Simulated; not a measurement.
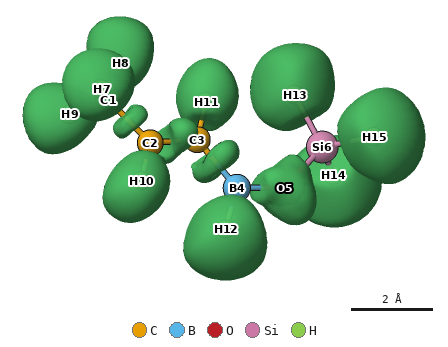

Figure. C$_{3}$H$_{9}$BOSi (SMILES C/C=C/BO[SiH3]). Isosurface of the electron localisation function at 0.8 (green), seen at a tilt. Only the valence region is drawn (cores and ρ < 0.01 e/Å³ removed).

Geometry: r2SCAN-D4/def2-SVP.

Computed with isolated molecule in a Gaussian basis; Kohn-Sham density functional theory, functional PBE0.

```json
{"atom": "C", "x (Å)": "-2.7001", "y (Å)": "0.0343", "z (Å)": "-1.8799"}
{"atom": "C", "x (Å)": "-1.7288", "y (Å)": "-0.3978", "z (Å)": "-0.8358"}
{"atom": "C", "x (Å)": "-0.4155", "y (Å)": "-0.0817", "z (Å)": "-0.7775"}
{"atom": "B", "x (Å)": "0.4698", "y (Å)": "-0.6101", "z (Å)": "0.3783"}
{"atom": "O", "x (Å)": "1.7991", "y (Å)": "-0.3313", "z (Å)": "0.5027"}
{"atom": "Si", "x (Å)": "3.0056", "y (Å)": "0.5178", "z (Å)": "-0.2790"}
{"atom": "H", "x (Å)": "-3.5400", "y (Å)": "0.5888", "z (Å)": "-1.4254"}
{"atom": "H", "x (Å)": "-2.2312", "y (Å)": "0.6710", "z (Å)": "-2.6449"}
{"atom": "H", "x (Å)": "-3.1535", "y (Å)": "-0.8403", "z (Å)": "-2.3789"}
{"atom": "H", "x (Å)": "-2.1363", "y (Å)": "-1.0381", "z (Å)": "-0.0382"}
{"atom": "H", "x (Å)": "-0.0145", "y (Å)": "0.5591", "z (Å)": "-1.5780"}
{"atom": "H", "x (Å)": "-0.0200", "y (Å)": "-1.3156", "z (Å)": "1.2396"}
{"atom": "H", "x (Å)": "2.5159", "y (Å)": "1.1473", "z (Å)": "-1.5422"}
{"atom": "H", "x (Å)": "4.1085", "y (Å)": "-0.4308", "z (Å)": "-0.5948"}
{"atom": "H", "x (Å)": "3.5014", "y (Å)": "1.5775", "z (Å)": "0.6419"}
```

Describe the localisation domains.

The ELF exceeds this value in one region between bonded B–C atoms (shared pairs), two regions between bonded C–C atoms (shared pairs), nine regions around hydrogen nuclei and one region on O in which the atom's valence shell and bonds are merged.

Values along some short contacts:
C–C (1.35 Å): the ELF peaks at about 0.95 between the atoms, as expected for localised, covalent bonding. B–O (1.36 Å): the ELF peaks at about 0.90 between the atoms, as expected for a short, strongly polar bond.

Timing: the run behind this (15 atoms in its input) took 3.9 s of wall time on 4 threads of Arm Neoverse V2. Command: `dft run input.yaml --threads 4 --pin off --max-ram 7830MiB --events-out events.jsonl --progress --plain --runs-dir runs`. The host was shared, and the program was a development build.
